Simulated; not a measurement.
# Band structure of honeycomb AlAs monolayer

Honeycomb AlAs monolayer; a = 4.039 Å in the plane. The bands below were taken from a PBE calculation by the program (a plane-wave cutoff of 420 eV and 12 × 12 × 1 k-points). Zero is the top of the valence band.

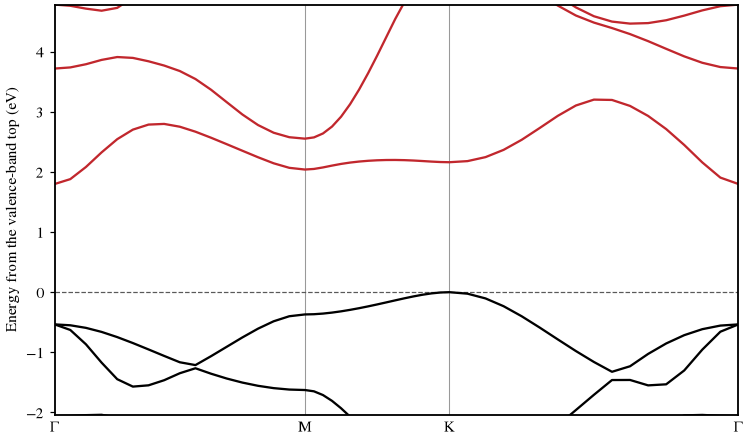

**Where on the path is the highest filled state?** At K.

**Where is the bottom of the conduction band?** At Γ.

**Is the gap on this path direct, and how large is it?** Indirect, 1.80 eV; the smallest vertical gap is 2.16 eV.

Gaps from PBE tend to fall short of measured ones, often by a third or more. Spin–orbit coupling isn't included.

Run time: 4.9 s on 2 threads of Intel Xeon 6975P-C (Granite Rapids), shared host (SCF, bands and DOS, PBE-D3(BJ), AlAs, 2 atoms, k-mesh 12×12×1, cutoff 420 eV).
